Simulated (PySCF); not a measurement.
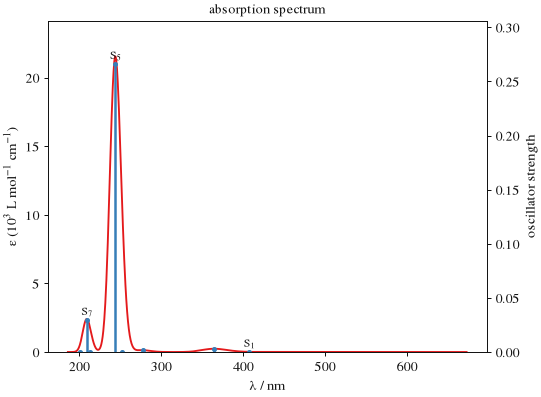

Computed absorption of C₄H₈B₂OSi, SMILES [SiH3]OB1C=CBC=C1. Vertical TDDFT excitations, PBE0/def2-SVPD in PySCF, at a GFN2-xTB geometry (no frequency check), gas phase. The lowest 8 singlet states are shown; each is broadened by a Gaussian of 1/e half-width 0.20 eV. Sticks give oscillator strengths (right axis).

Which of the computed transitions is the brightest, and what character does the calculation give it?

S5 at 5.08 eV (244 nm), f = 0.266, mainly HOMO−2 → LUMO (90 %).

Does any vertical transition fall in the visible?

1 singlet level lies below 3.1 eV (beyond 400 nm), with f below 0.001, so absorption there is weak.

List the transitions behind the spectrum.

| state | E (eV) | λ (nm) | f | main character |
| --- | --- | --- | --- | --- |
| S1 | 3.04 | 408 | 0.000 | HOMO−1 → LUMO (82 %) |
| S2 | 3.40 | 365 | 0.003 | HOMO → LUMO (82 %) |
| S3 | 4.46 | 278 | 0.002 | HOMO−3 → LUMO (97 %) |
| S4 | 4.91 | 253 | 0.000 | HOMO−4 → LUMO (89 %) |
| S5 | 5.08 | 244 | 0.266 | HOMO−2 → LUMO (90 %) |
| S6 | 5.81 | 213 | 0.000 | HOMO−6 → LUMO (51 %) |
| S7 | 5.92 | 209 | 0.029 | HOMO−5 → LUMO (94 %) |
| S8 | 6.16 | 201 | 0.000 | HOMO−6 → LUMO (40 %) |

Known limits of this run: the tight-binding geometry is rougher than a DFT one and adds to the error; one conformer of a flexible molecule; core orbitals are frozen in the response.

Run time: the TDDFT PBE0/def2-SVPD run behind this (16 atoms in its input) took 30 s of wall time on one thread of Intel Xeon 6975P-C, with a peak memory of 0.93 GiB. The host was shared, so the time is rough.
